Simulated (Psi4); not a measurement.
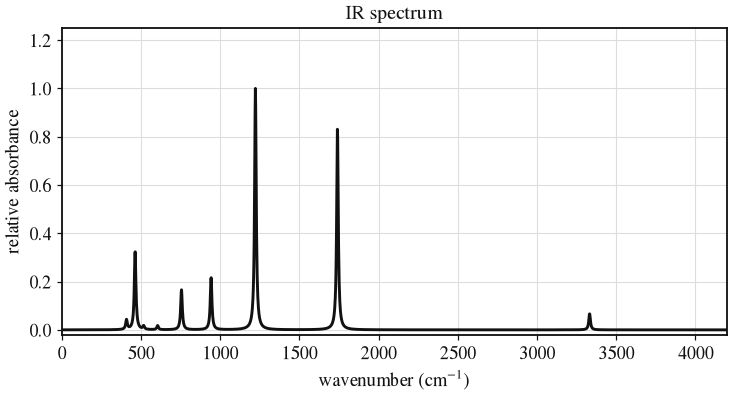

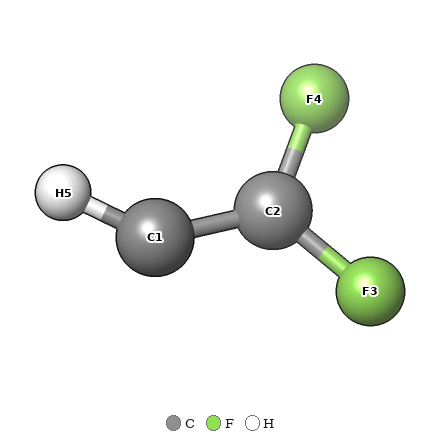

Infrared spectrum of C₂HF₂, SMILES [CH]=C(F)F, doublet. Unscaled harmonic wavenumbers and double-harmonic intensities, TPSS/6-31G(d) (dispersion D3(BJ)) with Psi4, at a geometry relaxed at this level, isolated molecule. Lorentzian lines of 12 cm⁻¹ full width. Close modes add up in the curve.

> Which lines are the most intense?

1222.6 cm⁻¹ (236.4 km/mol), 1740.5 cm⁻¹ (197.6 km/mol) and 463.3 cm⁻¹ (77.7 km/mol).

> Which is the highest mode?

3331.9 cm⁻¹ (16.0 km/mol).

> List the modes.

| cm⁻¹ | km/mol |
| --- | --- |
| 408.9 | 9.4 |
| 463.3 | 77.7 |
| 517.3 | 3.4 |
| 605.4 | 4.0 |
| 755.9 | 39.2 |
| 942.8 | 51.6 |
| 1222.6 | 236.4 |
| 1740.5 | 197.6 |
| 3331.9 | 16.0 |

Note: double-zeta basis.

The Psi4 run behind this (5 atoms in its input) took 5.1 min of wall time on one thread of AMD EPYC 9R45 (Zen 5). The command was `psi4 -n 1 job.inp job.out`. The host was shared with other jobs.
